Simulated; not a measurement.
# SiC/NbB2: a contact from a semiconductor to a metal, part 6 of 6

Aim: where the metal's Fermi level sits in the semiconductor's gap in SiC/NbB2, and what the stack passes. The semiconductor is SiC zinc blende(111), undoped, with its far face capped by hydrogen, and the metal is NbB2 AlB2(0001), with SiC wurtzite(0001) between them (whole bilayers). After relaxation the nearest pair at the metal is B–Si at 2.87 Å, at a slant, too long for a bond. The common net has a side of 3.09 Å, which strains the semiconductor by -0.2 %, the layer between by +0.0 % and the metal by -0.6 %, against typed lattice constants near PBE's. The first steps treat the bulk crystals alone.

PBE DFT, plane waves, PAW files; PAW set soft_1 (the session's first sound run).

So far, channels of the lower lead: step 6 (the contact's transmission, atomic planes in the barrier …) 0.00926.

## (7) The first cell with another functional, cutoff 500 eV

This step: r2SCAN DFT, plane waves, PAW files; ballistic transmission by layer matching between semi-infinite leads; PAW set soft_1.

System of this step: SiC/NbB2. The cell holds 41 atoms: 11 C, 11 Si, 12 B, 6 Nb and 1 H. Cell: a = 3.090 Å, b = 3.090 Å, c = 61.800 Å, α = 90.0°, β = 90.0°, γ = 120.0°. Regions: left electrode, 14 atoms (7 C and 7 Si); barrier, 8 atoms (4 C and 4 Si); right electrode, 18 atoms (12 B and 6 Nb). Vacuum lies along c.

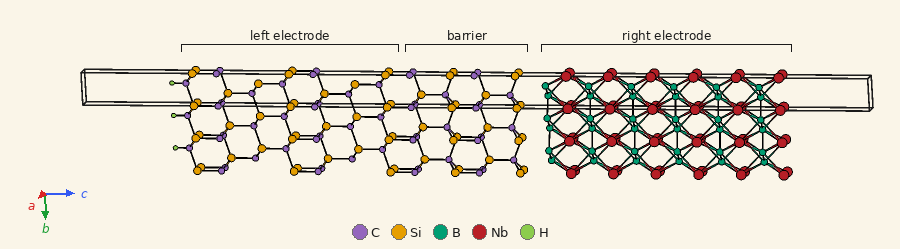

The cell of this step (carbon purple, silicon orange, boron teal, niobium red, hydrogen green). Bonds to atoms that aren't drawn are left out. 1×3×1 cells are drawn. Some periodic images of atoms are drawn too.

r2SCAN opens the gap somewhat, so the first cell is run again with it to see how the barriers share the change.

File input.yaml:

```yaml
crystal:
  lattice:
    - [3.09, 0.0, 0.0]
    - [-1.545, 2.6760184977, 0.0]
    - [0.0, 0.0, 61.799749681]
  atoms:
    - { symbol: C, position: [0.66666667, 0.33333333, 0.1310684921] }
    - { symbol: Si, position: [0.0, 0.0, 0.1413136169] }
    - { symbol: C, position: [0.0, 0.0, 0.1720012601] }
    - { symbol: Si, position: [0.33333333, 0.66666667, 0.182246385] }
    - { symbol: C, position: [0.33333333, 0.66666667, 0.2129340282] }
    - { symbol: Si, position: [0.66666667, 0.33333333, 0.2231791531] }
    - { symbol: C, position: [0.66666667, 0.33333333, 0.2538667963] }
    - { symbol: Si, position: [0.0, 0.0, 0.2641119211] }
    - { symbol: C, position: [0.0, 0.0, 0.2947995644] }
    - { symbol: Si, position: [0.33333333, 0.66666667, 0.3050446892] }
    - { symbol: C, position: [0.33333333, 0.66666667, 0.3357323324] }
    - { symbol: Si, position: [0.66666667, 0.33333333, 0.3459774573] }
    - { symbol: C, position: [0.66666667, 0.33333333, 0.376653907] }
    - { symbol: Si, position: [0.0, 0.0, 0.3869041726] }
    - { symbol: C, position: [0.0, 0.0, 0.4175847663] }
    - { symbol: Si, position: [0.33333333, 0.66666667, 0.42790374] }
    - { symbol: C, position: [0.33333333, 0.66666667, 0.458676776] }
    - { symbol: Si, position: [0.0, 0.0, 0.4689862103] }
    - { symbol: C, position: [0.0, 0.0, 0.4997697554] }
    - { symbol: Si, position: [0.33333333, 0.66666667, 0.5100950017] }
    - { symbol: C, position: [0.33333333, 0.66666667, 0.5410363868] }
    - { symbol: Si, position: [0.0, 0.0, 0.5517619139] }
    - { symbol: B, position: [0.33333333, 0.66666667, 0.5891903362] }
    - { symbol: B, position: [0.66666667, 0.33333333, 0.5881140196] }
    - { symbol: Nb, position: [0.0, 0.0, 0.6164726177] }
    - { symbol: B, position: [0.33333333, 0.66666667, 0.6429473522] }
    - { symbol: B, position: [0.66666667, 0.33333333, 0.6429473522] }
    - { symbol: Nb, position: [0.0, 0.0, 0.6700344168] }
    - { symbol: B, position: [0.33333333, 0.66666667, 0.6971214813] }
    - { symbol: B, position: [0.66666667, 0.33333333, 0.6971214813] }
    - { symbol: Nb, position: [0.0, 0.0, 0.7242085458] }
    - { symbol: B, position: [0.33333333, 0.66666667, 0.7512956103] }
    - { symbol: B, position: [0.66666667, 0.33333333, 0.7512956103] }
    - { symbol: Nb, position: [0.0, 0.0, 0.7783826748] }
    - { symbol: B, position: [0.33333333, 0.66666667, 0.8054697393] }
    - { symbol: B, position: [0.66666667, 0.33333333, 0.8054697393] }
    - { symbol: Nb, position: [0.0, 0.0, 0.8325568038] }
    - { symbol: B, position: [0.33333333, 0.66666667, 0.8596438683] }
    - { symbol: B, position: [0.66666667, 0.33333333, 0.8596438683] }
    - { symbol: Nb, position: [0.0, 0.0, 0.8867309328] }
    - { symbol: H, position: [0.66666667, 0.33333333, 0.1132690672] }
kpoints:
  mp_grid: { grid: [12, 12, 1] }
scf:
  occupations: { method: fermi_dirac, width: 0.1 }
  max_iter: 150
hamiltonian:
  xc: r2scan
  pseudopotentials: { kind: paw, paw: { folder: soft_1 } }
efield:
  axis: 3
  dipole_correction: true
output:
  transmission:
    kmesh: [18, 18]
    e_range: [-2.5, 2.5]
    de: 0.05
    leads: [[5, 7], [31, 34]]
  dos: { projected: true, e_range: [-6, 5], de: 0.05 }
  write_potential: true
  write_density: true
  volumetric_format: npy
```

Command:

```console
dft run input.yaml --threads 4 --pin off --max-ram 10240MiB --backend cpu --events-out ev --progress --plain --runs-dir out
```

Numbers of over 12 decimals in the logs are rounded to 6 here.

Log:

```text
[...]
Crystal: 41 atoms, lattice volume = 511.016 Å³
Basis set: ecut = 500 eV, 13053 PW (Γ), exchange–correlation on 96×96×1920 points (64 copies of the dense FFT grid, shifted against one another)
Bands: 143, of which v1, the nominal top of the filled ones, is band 102 counted from 1 (101 counted from 0)
Symmetry: 6 space group operations
[...]
k-points: 19 of 144 (time reversal used)
[...]
SCF iter   1: F=—  HF=-39124.976327 eV  |F-HF|=—  |Δ(HF+E_count)|=         —  Δρ=1.26e-1  dr2=3.27e2  dr2_τ=1.09e1  ethr=3.10e-3  p=0.004 e·Å  D=1.58e-3 V/Å  ΔV_dip=-0.10 eV  dr2_dipole=7.85e1  V_vac-E_F(+/−)=7.06/7.21 eV  ⟨swp⟩=8.5  Hψ=15906  notcnv=0  defer=166
[...]
SCF iter  20: F=-39090.590811 eV  HF=-39090.590811 eV  |F-HF|=6.27e-8  |Δ(HF+E_count)|=   3.59e-8  Δρ=1.71e-6  dr2=5.08e-8  dr2_τ=4.18e-10  ethr=4.93e-11  p=-0.084 e·Å  D=-2.97e-2 V/Å  ΔV_dip=1.83 eV  dr2_dipole=3.27e-8  V_vac-E_F(+/−)=4.62/2.81 eV  ⟨swp⟩=28.2  Hψ=16842  notcnv=0
[...]
SCF 1 converged in 20 iterations: F = -39090.590811 eV  dr2 = 5.08e-8
[...]
transmission: 168 of 1665 steps passed
transmission: 336 of 1665 steps passed
[...]
transmission: 1665 of 1665 steps passed
[...]
SCF converged after 20 iterations
Free energy (F): -39090.590811 eV
[...]
Internal energy: -39090.372387 eV  (E = F + TS)
E sigma→0 (E₀):  -39090.481599 eV
Entropy (-TS):   -0.218424 eV (-5.327 meV/atom)
Fermi energy:    10.038414 eV
Dipole field:    D = -0.029535 V/Å  (p = -0.083409 e·Å, saw-weighted, corrected)
Work function:   Φ+ = 4.6155 eV (in doubt: plateau slope 2.0e-1 eV/Å)   Φ− = 2.8181 eV
[...]
--- Band table (eV; the first three rows and the last of 19) ---
  k-point 0: bands = [... 98 lower, 8.8161, 9.2896, 9.4163, 9.4163, 9.4383, 9.4383, 9.6750, 10.0602, ... 37 higher]
  k-point 1: bands = [... 98 lower, 9.0731, 9.1497, 9.2877, 9.5127, 9.8460, 9.8554, 9.9359, 10.2047, ... 37 higher]
  k-point 2: bands = [... 98 lower, 9.0138, 9.4828, 9.5059, 9.8322, 10.0292, 10.1652, 10.2160, 10.3359, ... 37 higher]
  k-point 18: bands = [... 98 lower, 9.3109, 9.3110, 10.4000, 10.4299, 10.4319, 11.2042, 11.3069, 11.4066, ... 37 higher]
--- Transmission ---
  basis      : 85 plane waves across, 45 finite elements along
  points     : 37, standing for a mesh of 18 x 18
[...]
channels       : 0.000000e0 a spin
[...]
slowest decay  : 0.1053 /Å at (0.5000, 0.0000)
[...]
channels       : 1.330247e0 a spin
[...]
slowest decay  : 0.0185 /Å at (0.3333, 0.3333)
  junction   : crystal 0 to crystal 1, 19.48 to 44.49 Å
    transmission   : 0.000000e0 a spin
[...]
```

Elapsed: 11 min, on 4 threads of Arm Neoverse N1, shared host; peak memory 4.1 GiB.

Numbers from this step:

```yaml
free_energy: -39090.5908 eV
fermi_energy: 10.04 eV
channels_of_the_lower_lead: 0
potential_step_in_the_lower_lead: 5.5 meV
potential_step_in_the_upper_lead: 17.2 meV
```

One spin. The transmission, zone mean by energy, zero at the Fermi level:

```
energy (eV)  transmission, zone mean
     -2.500                    0.116
     -2.150                   0.0715
     -2.000                   0.0565
     -1.500                        0
     -1.000                        0
     -0.500                        0
      0.000                        0
      0.500                   1.3e-4
      1.000                  0.00134
      1.500                   0.0112
      1.850                   0.0481
      2.000                   0.0249
      2.500                    0.116
```

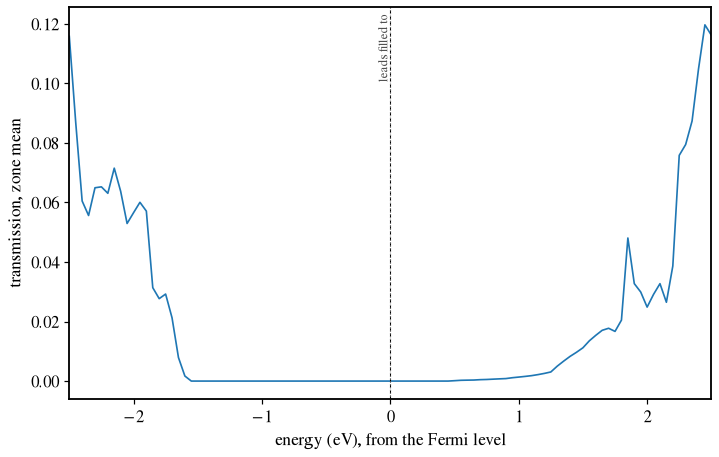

Transmission, zone mean, plotted against energy.

One spin. Table of open channels, zone mean by energy, zero at the Fermi level:

```
energy (eV)  lower lead  upper lead
     -2.500       0.824       0.528
     -2.000       0.380       0.188
     -1.500           0       0.454
     -1.000           0       0.830
     -0.500           0       0.997
      0.000           0        1.33
      0.500      0.0648        1.80
      1.000       0.176        1.96
      1.500       0.306        1.76
      2.000       0.509        1.80
      2.500       0.639        1.94
```

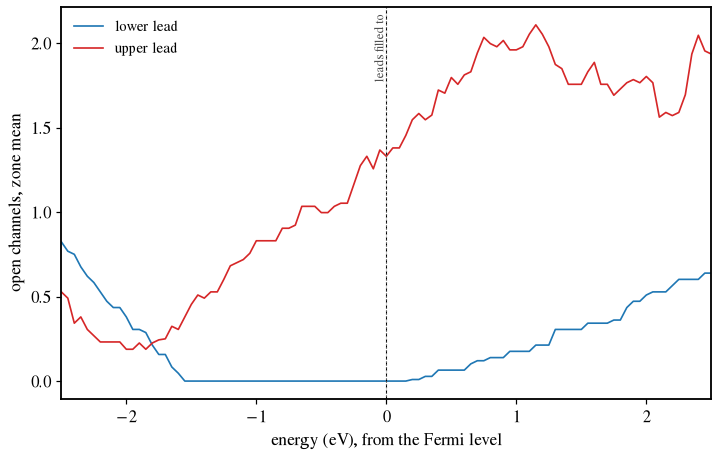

Open channels, zone mean against energy.

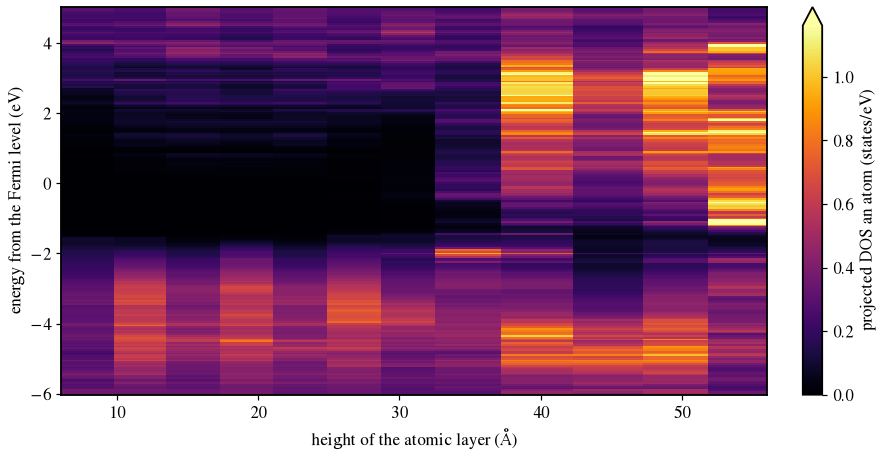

Projected DOS an atom over height of the atomic layer and energy from the Fermi level. Layers: H C Si C Si C Si C Si C Si C Si C Si C Si C Si C Si C Si B2 Nb B2 Nb B2 Nb B2 Nb B2 Nb B2 Nb; projections on atoms miss part of the total, and the computed bands can run out at the top of the range; a column is the mean of 3 neighbouring layers, the last of those left over.

The semiconductor's channels close between -1.60 and +0.20 eV. In the worse lead the potential repeats within 17 meV, which the program lets pass. At one or more of this run's solves the program warned of density in the dipole ramp over its bound, where dipole, forces and levels can be off.

## (8) The same cell, other settings: hamiltonian.dispersion = "d4"

This step: PBE DFT, plane waves, PAW files; ballistic transmission by layer matching between semi-infinite leads; changed: hamiltonian.dispersion = "d4"; PAW set soft_1.

It is meant to test that a pairwise dispersion term, which adds to the energy and not to the potential, leaves the transmission of fixed atoms as it is. Where the input is shown as a difference, that is against the step before, not the twin.

Changes to input.yaml since step 7:

```diff
@@ -53,3 +53,4 @@
 hamiltonian:
-  xc: r2scan
+  xc: pbe
+  dispersion: d4
   pseudopotentials: { kind: paw, paw: { folder: soft_1 } }
```

Log:

```text
[...]
Crystal: 41 atoms, lattice volume = 511.016 Å³
Basis set: ecut = 420 eV, 9975 PW (Γ)
Bands: 143, of which v1, the nominal top of the filled ones, is band 102 counted from 1 (101 counted from 0)
Symmetry: 6 space group operations
[...]
k-points: 19 of 144 (time reversal used)
[...]
SCF iter   1: F=—  HF=-39024.772813 eV  |F-HF|=—  |Δ(HF+E_count)|=         —  Δρ=1.32e-1  dr2=3.53e2  ethr=3.10e-3  p=0.005 e·Å  D=1.61e-3 V/Å  ΔV_dip=-0.10 eV  dr2_dipole=7.92e1  V_vac-E_F(+/−)=7.20/7.35 eV  ⟨swp⟩=8.4  Hψ=15274  notcnv=0  defer=149
[...]
SCF iter  28: F=-38982.206158 eV  HF=-38982.206158 eV  |F-HF|=8.97e-8  |Δ(HF+E_count)|=   4.50e-8  Δρ=1.39e-6  dr2=8.08e-8  ethr=4.93e-11  p=-0.078 e·Å  D=-2.75e-2 V/Å  ΔV_dip=1.70 eV  dr2_dipole=1.65e-8  V_vac-E_F(+/−)=4.58/2.91 eV  ⟨swp⟩=24.8  Hψ=17193  notcnv=0
[...]
WARN: dispersion: an atom stands within reach of a switch of its C6 between two reference coordination numbers of its element: through that C6 alone, e_disp changes by 0.025 eV or more while the distances to its neighbours run over a stretch of 0.05 Å that contains this geometry (sites counted from 0 in the run's list of atoms or, in a supercell that it derives, in that cell's: here a list of 41) — site 21 (Si): coordination number 3.641 (about 3.26 to 4.02 with every neighbour 0.05 Å farther or nearer), switch near 3.234 between the references 3.667 (weight 0.99) and 2.800 (weight 0.01), e_disp changing by some 0.07 eV. [rest of the remark cut]
SCF 1 converged in 28 iterations: F = -38982.206158 eV  dr2 = 8.08e-8
[...]
transmission: 165 of 1628 steps passed
transmission: 329 of 1628 steps passed
[...]
transmission: 1628 of 1628 steps passed
[...]
SCF converged after 28 iterations
Free energy (F): -38982.206158 eV
[...]
Internal energy: -38981.970144 eV  (E = F + TS)
E sigma→0 (E₀):  -38982.088151 eV
Entropy (-TS):   -0.236014 eV (-5.756 meV/atom)
Fermi energy:    9.936820 eV
Dipole field:    D = -0.027358 V/Å  (p = -0.077260 e·Å, saw-weighted, corrected)
Work function:   Φ+ = 4.5744 eV (in doubt: plateau slope 2.3e-1 eV/Å)   Φ− = 2.9183 eV
[...]
--- Band table (eV; the first three rows and the last of 19) ---
  k-point 0: bands = [... 98 lower, 8.7888, 9.2095, 9.3490, 9.3490, 9.3655, 9.3655, 9.5559, 9.9025, ... 37 higher]
  k-point 1: bands = [... 98 lower, 9.0321, 9.0962, 9.2329, 9.4318, 9.7609, 9.7638, 9.7834, 10.0598, ... 37 higher]
  k-point 2: bands = [... 98 lower, 8.9742, 9.4124, 9.4333, 9.7415, 9.8899, 10.0377, 10.0983, 10.1885, ... 37 higher]
  k-point 18: bands = [... 98 lower, 9.2762, 9.2763, 10.2916, 10.2968, 10.3243, 11.0528, 11.1515, 11.2036, ... 37 higher]
--- Transmission ---
  basis      : 73 plane waves across, 44 finite elements along
  points     : 37, standing for a mesh of 18 x 18
[...]
channels       : 0.000000e0 a spin
[...]
slowest decay  : 0.0762 /Å at (0.5000, 0.0000)
[...]
channels       : 1.330247e0 a spin
[...]
slowest decay  : 0.0452 /Å at (0.3333, 0.3333)
  junction   : crystal 0 to crystal 1, 19.48 to 44.49 Å
    transmission   : 0.000000e0 a spin
[...]
```

It took 7.9 min on 4 threads; peak memory 2.7 GiB; 31 min of CPU time.

This step gave:

```yaml
free_energy: -38982.2062 eV
fermi_energy: 9.937 eV
potential_step_in_the_lower_lead: 14.3 meV
potential_step_in_the_upper_lead: 17.6 meV
```

One spin. Table of transmission, zone mean by energy, zero at the Fermi level:

```
energy (eV)  transmission, zone mean
    -2.5000                    0.109
    -2.3500                    0.133
    -2.2500                   0.0823
    -2.0000                   0.0706
    -1.7500                   0.0491
    -1.5000                   0.0317
    -1.2500                        0
    -1.0000                        0
    -0.7500                        0
    -0.5000                        0
    -0.2500                        0
     0.0000                        0
     0.2500                        0
     0.5000                   2.0e-4
     0.7500                   8.3e-4
     1.0000                  0.00191
     1.2500                  0.00761
     1.5000                   0.0169
     1.7500                   0.0455
     2.0000                   0.0677
     2.2500                    0.134
     2.3500                    0.157
     2.5000                    0.167
```

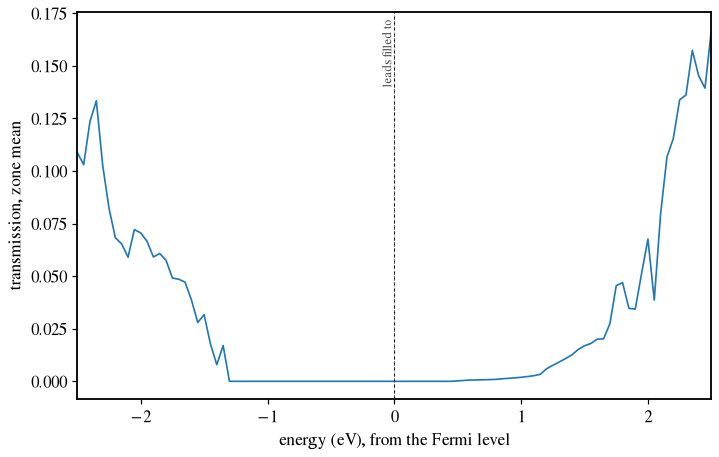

Transmission, zone mean against energy.

One spin. Table of open channels, zone mean by energy, zero at the Fermi level:

```
energy (eV)  lower lead  upper lead
    -2.5000        1.28       0.546
    -2.2500       0.972       0.343
    -2.0000       0.620       0.231
    -1.7500       0.435       0.188
    -1.5000       0.157       0.380
    -1.2500           0       0.528
    -1.0000           0       0.756
    -0.7500           0       0.904
    -0.5000           0       0.997
    -0.2500           0        1.13
     0.0000           0        1.33
     0.2500      0.0278        1.58
     0.5000      0.0648        1.77
     0.7500       0.139        2.00
     1.0000       0.176        2.00
     1.2500       0.306        1.85
     1.5000       0.343        1.87
     1.7500       0.472        1.75
     2.0000       0.528        1.56
     2.2500       0.602        1.90
     2.5000        0.75        1.95
```

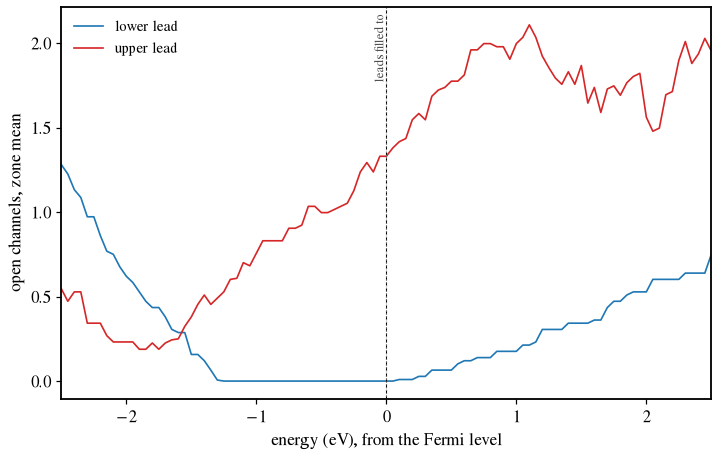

Open channels, zone mean, plotted against energy.

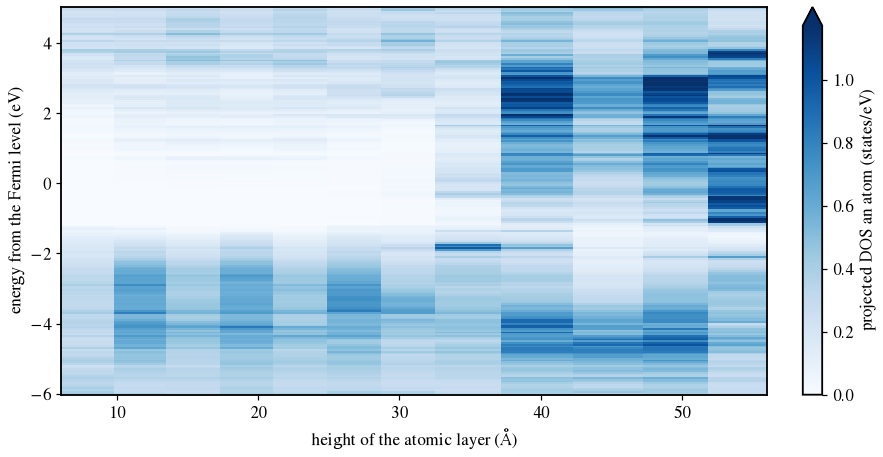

Projected DOS an atom over height of the atomic layer and energy from the Fermi level. Layers: H C Si C Si C Si C Si C Si C Si C Si C Si C Si C Si C Si B2 Nb B2 Nb B2 Nb B2 Nb B2 Nb B2 Nb; projections on atoms miss part of the total, and the computed bands can run out at the top of the range; a column is the mean of 3 neighbouring layers, the last of those left over.

The mean transmission between -2.50 and +2.50 eV is 0.0317 against 0.0317 in the twin: no change within 1 %. At one or more of this run's solves the program warned of density in the dipole ramp over its bound, where dipole, forces and levels can be off.

## (9) Outcome

```
valence edge of the semiconductor lead against the Fermi level, 8 planes     : -1.30 eV
conduction edge of the semiconductor lead against the Fermi level, 8 planes  : +0.10 eV
valence edge of the semiconductor lead against the Fermi level, 16 planes    : -1.40 eV
conduction edge of the semiconductor lead against the Fermi level, 16 planes : +0.00 eV
valence edge of the semiconductor lead against the Fermi level, r2SCAN       : -1.60 eV
conduction edge of the semiconductor lead against the Fermi level, r2SCAN    : +0.20 eV
```

In words: The metal's Fermi level lies in the gap of the semiconductor, 0.10 eV under the first conduction channel and 1.30 eV over the last valence one, as read in the lead, away from the contact; bands can bend on the way there. The edges are read from the typed mesh and energy grid, to 0.05 eV at best. Adding 8 atomic planes to the layer under the metal moves the conduction edge by -0.10 eV. The added planes are copies of a relaxed pair, not bulk, so this is no clean test of a field. r2SCAN moves the edges to -1.60 and +0.20 eV, 1.80 eV apart on the grid against 1.40 eV. The semiconductor is undoped and only a few nanometres thick, with its far face capped by hydrogen. A semilocal functional narrows gaps, and the two barriers add up to the gap, so their sum is too small. No spin-orbit coupling, phonons, disorder or image charges enter; the interfaces are ordered, one cell wide and lattice-matched by strain. Semilocal gaps are too small, which can bring a band edge of the barrier nearer to the Fermi level than it is.

[Logs are printed without paths, hosts, clocks, repeated set-up lines and the standing remarks that a program may print on its own settings, such as how far it seeks lower states.]

[Hosts, paths, dates, database ids (printed as entryN), source tags and the programs' standing remarks are cut or masked in the printed files.]
